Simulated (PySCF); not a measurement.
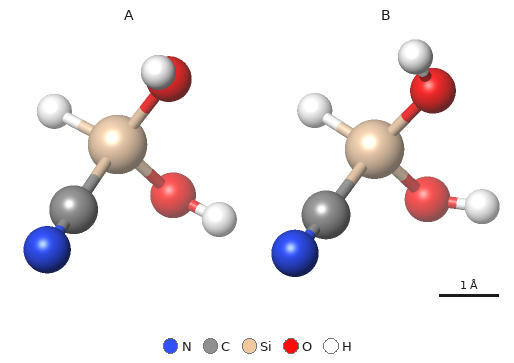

Two geometries of CH$_{3}$NO$_{2}$Si, drawn at one scale. One is the start of a relaxation, the other its converged end. Style: ball-and-stick. Shown from a free direction.

Computed with PySCF, PBE0-D3(BJ)/def2-SVP geometry optimisation, gas phase. 

Question: Which one is relaxed?

Answer: Structure A is the relaxed one. The start comes from GFN2-xTB. The energy falls by 8.50 kJ/mol in 14 geometry steps. Largest force component: 2 eV/Å at the start, 0.021 eV/Å at the end. An H atom moves most after the best rigid fit: 0.33 Å. Largest moves by element: H 0.33 Å, O 0.24 Å, N 0.17 Å, C 0.12 Å, Si 0.11 Å. Near-neighbour distances that change, for instance: O–Si 1.611 → 1.640 Å, H–Si 1.451 → 1.474 Å, O–Si 1.627 → 1.648 Å, C–N 1.145 → 1.160 Å. Bond angles that change, for instance: O–Si–O 107.1° → 111.4°, Si–O–H 122.6° → 118.5°, Si–O–H 121.5° → 118.2°. Among other motions, groups turn about O–Si by about 40°, O–Si by about 30°.

The PBE0-D3(BJ)/def2-SVP geometry optimisation behind this (8 atoms in its input) needed 37 s on one thread (processor not recorded).
